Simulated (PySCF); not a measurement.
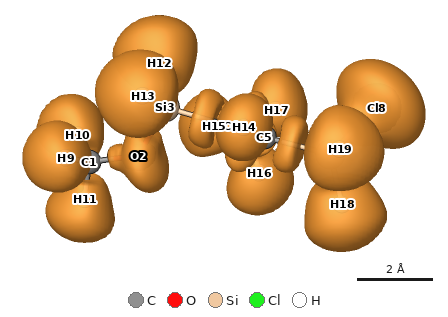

The picture shows: C₄H₁₁ClOSi₂. Isosurface of the electron localisation function at 0.75 (orange), seen from one side. Only the valence region is drawn (cores and ρ < 0.01 e/Å³ removed).

Geometry: GFN2-xTB.

Method: PBE0/pcSseg-1, SCF density, gas phase, non-relativistic (PySCF).

```xyz
19

C    -3.3038   -0.6869    0.4481
O    -1.9968   -0.2075    0.3768
Si   -1.3875    0.8838   -0.6630
C     0.3972    1.0857   -0.1106
C     1.3755    0.1786   -0.1316
C     1.1568   -1.2274   -0.5995
Si    3.1302    0.5938    0.4397
Cl    4.4164    0.1644   -1.0642
H    -4.0116    0.1297    0.6110
H    -3.5798   -1.2038   -0.4746
H    -3.3627   -1.3856    1.2838
H    -1.5213    0.4173   -2.0513
H    -2.0994    2.1641   -0.5525
H     0.6515    2.0818    0.2302
H     0.1248   -1.3879   -0.8988
H     1.4032   -1.9288    0.1974
H     1.8110   -1.4466   -1.4436
H     3.5236   -0.2315    1.5830
H     3.2628    2.0161    0.7426
```

What do the ELF domains correspond to?

The ELF exceeds this value in two regions between bonded C–C atoms (shared pairs), two regions between bonded C–Si atoms (shared pairs), eleven regions around hydrogen nuclei, one region on Cl in which the atom's valence shell and bonds are merged and one region on O in which the atom's valence shell and bonds are merged.

Values along some short contacts:
C–C (1.33 Å): the ELF peaks at about 0.90 between the atoms; a multiple bond. C–O (1.39 Å): the ELF peaks at about 0.90 between the atoms; a polar covalent bond.

Time and hardware: the PBE0/pcSseg-1 NMR shielding run behind this (19 atoms in its input) took 56 s on one thread of Arm Neoverse V1, with a peak memory of 0.95 GiB. The host was shared with other jobs, which can slow a run.
